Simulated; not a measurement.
```sh
dft run in.yaml --threads 2 --pin off --events-out ev --progress --plain --max-ram 4352MiB
```

```yaml
crystal:
  periodic: [false, false, false]
  atoms:
    - {symbol: C, position_ang: [-0.404857, 1.151032, -0.660541]}
    - {symbol: C, position_ang: [-0.295694, 0.170648, 0.433513]}
    - {symbol: C, position_ang: [0.833130, -0.594569, 0.558912]}
    - {symbol: Al, position_ang: [0.297921, -0.435284, -1.539564]}
    - {symbol: H, position_ang: [-1.377327, 1.599019, -0.826111]}
    - {symbol: H, position_ang: [-1.194811, -0.134622, 0.966945]}
    - {symbol: H, position_ang: [0.396528, 1.897608, -0.675309]}
    - {symbol: H, position_ang: [1.789458, -0.227826, 0.142051]}
    - {symbol: H, position_ang: [0.923214, -1.414023, 1.259145]}
    - {symbol: H, position_ang: [0.730722, -1.460013, -2.622321]}
basis:
  gaussian: {orbitals: def2-TZVPP}
total_charge: 1
hamiltonian: {xc: pbe, dispersion: d4}
```

Describe the molecule in this file.

It has 10 atoms: 3 carbon, 6 hydrogen and 1 aluminium (C₃H₆Al⁺).

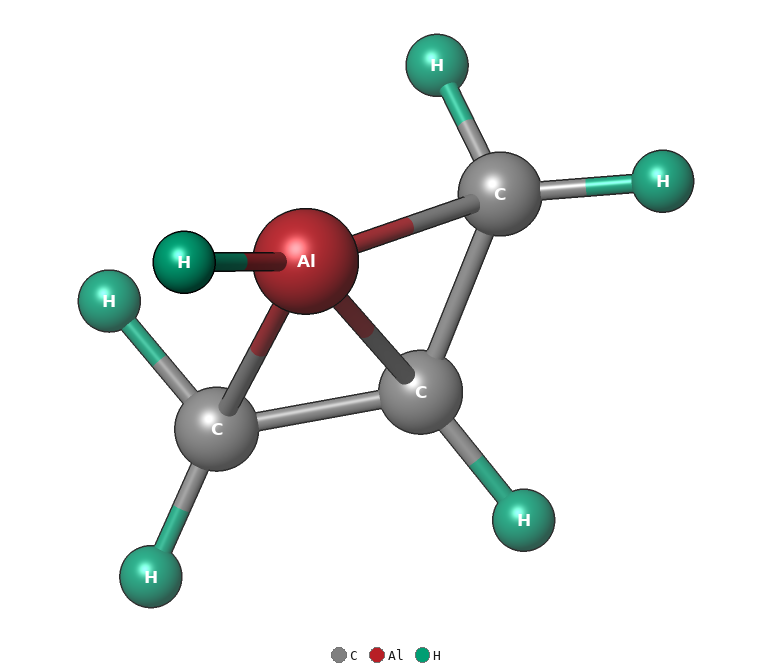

The PBE-D4/def2-TZVPP run behind this (10 atoms in its input) took 4.9 s of wall time on 2 threads of Intel Xeon at 2.5 GHz. The host was shared, and the program was a development build.
